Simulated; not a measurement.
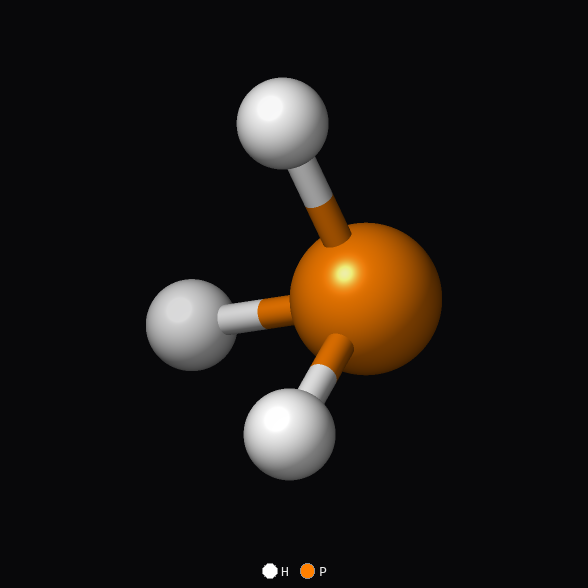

Computed geometry: PBE0-D4/def2-TZVP optimisation. Level of theory: RKS PBE0-D4/def2-TZVP.

What does the calculation give?

The species is PH3.
- dipole moment: 0.70 D
- harmonic zero-point energy: 63.0 kJ/mol

Cost: the PBE0-D4/def2-TZVP vibrational analysis behind this (4 atoms in its input) took 11 s of wall time on 4 threads of Intel Xeon at 2.5 GHz. The host was shared with other jobs. The program was a development build.
